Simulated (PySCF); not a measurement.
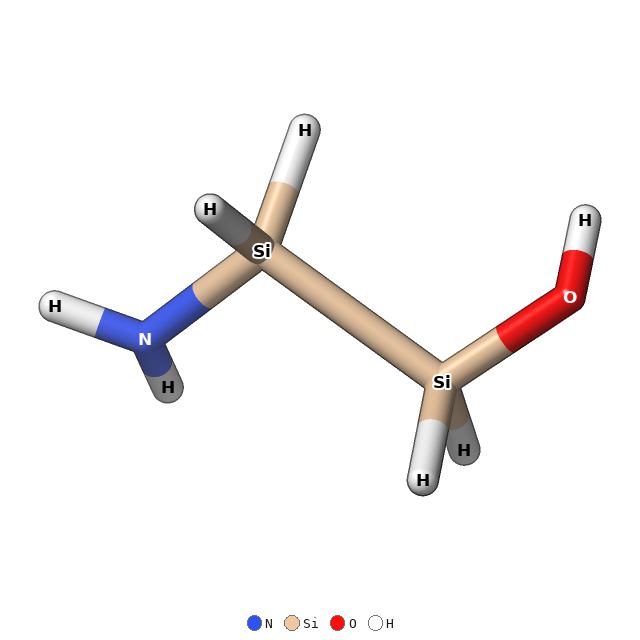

The picture shows a molecular structure as a stick model.

The computed structure is the end point of a PBE0-D3(BJ)/def2-SVP optimisation. No frequency run is at hand to confirm it as a minimum.

### Give the formula.

H7NOSi2, 11 atoms: 7 hydrogen, 1 nitrogen, 1 oxygen and 2 silicon.

### Name functional groups in it.

Among them: Si–H bond, Si–O bond, Si–N bond.

### Count the bonded pairs by element.

4 Si–H, 2 N–H, 1 N–Si, 1 Si–Si, 1 O–Si, 1 O–H.

### Describe its rings.

It has no ring.

The PBE0-D3(BJ)/def2-SVP geometry optimisation behind this (11 atoms in its input) needed 30 s of wall time on one thread of Arm Neoverse V1, with a peak memory of 0.41 GiB. The host was shared with other jobs, which can slow a run.
